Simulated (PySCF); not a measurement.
C5H4NO3S (SMILES O=S(=O)([O-])c1ccccn1) (charge −1)

Input file:

```
{"job": {"kind": "uv", "xc": "PBE0", "basis": "def2-SVPD", "nstates": 6, "ntriplets": 2}, "charge": -1, "multiplicity": 1}
O      2.708278    -1.019238    -1.331862
S      2.418494    -0.315583    -0.088871
O      2.792949    -1.025988     1.127442
O      2.826851     1.089817    -0.099269
C      0.591433    -0.220293    -0.024518
C      0.018896     1.043290     0.002020
C     -1.358471     1.152716     0.051651
C     -2.110952    -0.014730     0.072957
C     -1.436872    -1.225163     0.044369
N     -0.118201    -1.331457    -0.003365
H      0.683916     1.891416    -0.017549
H     -1.844098     2.121339     0.073625
H     -3.191627     0.016890     0.110912
H     -1.981272    -2.163488     0.060291
```

Launched as:

```sh
OMP_NUM_THREADS=1 python probes_run.py task.json out
```

Geometry: GFN2-xTB.

Method: PBE0/def2-SVPD, SCF density, gas phase (PySCF).

What will maps of the electron density and electron localisation function show?

C–N (1.32 Å): ρ at the midpoint is about 2.5 e/Å³; the ELF peaks at about 0.90 between the atoms; a covalent bond.
C–C (1.38 Å): the density is about 2.1 e/Å³ at the midpoint; the ELF peaks at about 0.95 between the atoms (a covalent bond).
S–O (1.46 Å): ρ is about 2.2 e/Å³ halfway; the ELF peaks at about 0.85 between the atoms: a polar covalent bond.
C–S (1.83 Å): ρ is about 1.3 e/Å³ halfway; the ELF peaks at about 0.95 between the atoms, as expected for localised, covalent bonding.

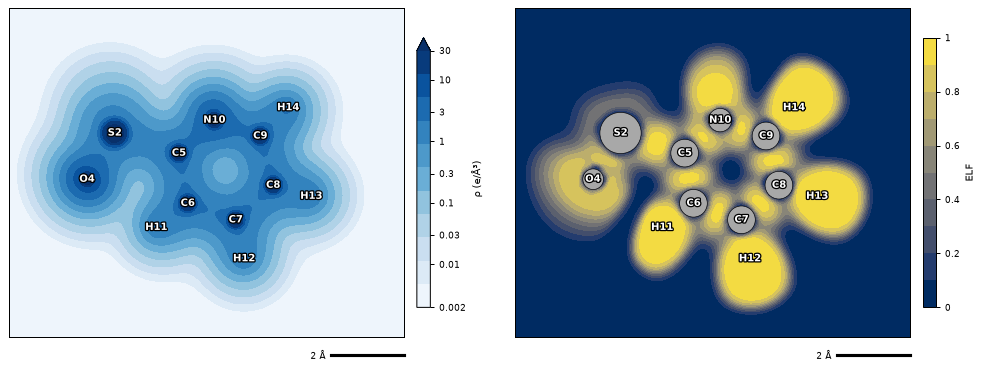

Computed electron density and electron localisation function on the plane of atoms C5, N10 and C9, in this order. Grey discs cover the atomic cores in the ELF map. 

Run time: the TDDFT PBE0/def2-SVPD run behind this (14 atoms in its input) needed 62 s of wall time on one thread of Arm Neoverse V2, with a peak memory of 0.99 GiB. The host was shared with other jobs.
